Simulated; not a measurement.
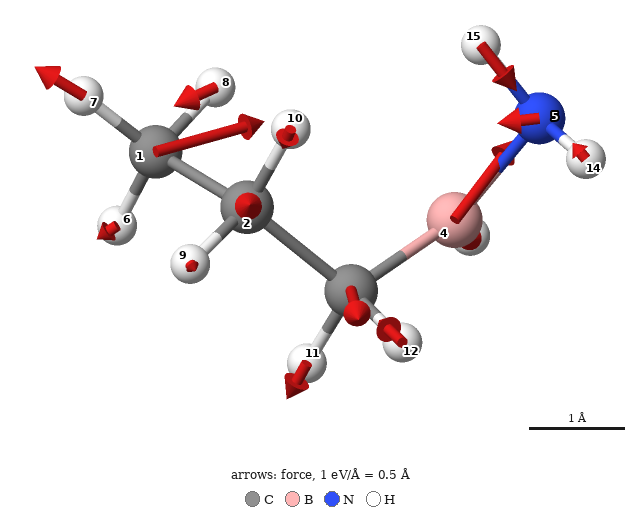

Starting geometry of C₃H₁₀BN (coarse preliminary run) with the computed forces as red arrows. A ball-and-stick model, seen face on.

The start comes from a force field.

Theory: RKS PBE-D4/def2-SVP. Settings: force threshold 0.03 eV/Å; at most 200 steps.

Q: Is this structure relaxed? If not, where do the atoms go?

A: It isn't relaxed: the largest force vector, on a C atom, is 2.69 eV/Å. The final displacements have little in common with the starting forces (cosine between the two patterns 0.15). The largest move after the best rigid fit is that of an H atom, 1.97 Å. Largest moves by element: H 1.97 Å, N 0.59 Å, B 0.56 Å, C 0.36 Å. Near-neighbour distances that change, for instance: B–N 1.518 → 1.402 Å, B–C 1.527 → 1.585 Å, C–H 1.164 → 1.114 Å, H–N 1.066 → 1.020 Å. Bond angles that change, for instance: B–N–H 107.2° → 123.2°, B–N–H 108.8° → 123.3°, H–N–H 105.9° → 113.4°. Among other motions, groups turn about B–C by about 65°. The energy falls by 36.7 kcal/mol in 32 accepted moves (34 points after the start). Largest force component: 2.3 eV/Å at the start, 0.021 eV/Å at the end. The line search rejected the trial steps at points 17, 27 of the run, counted from 0. The forces were under the threshold at step 22 (counted from 0), but the run went on from there. Cost: 37 s on 4 threads of Arm Neoverse V2, on a shared host.
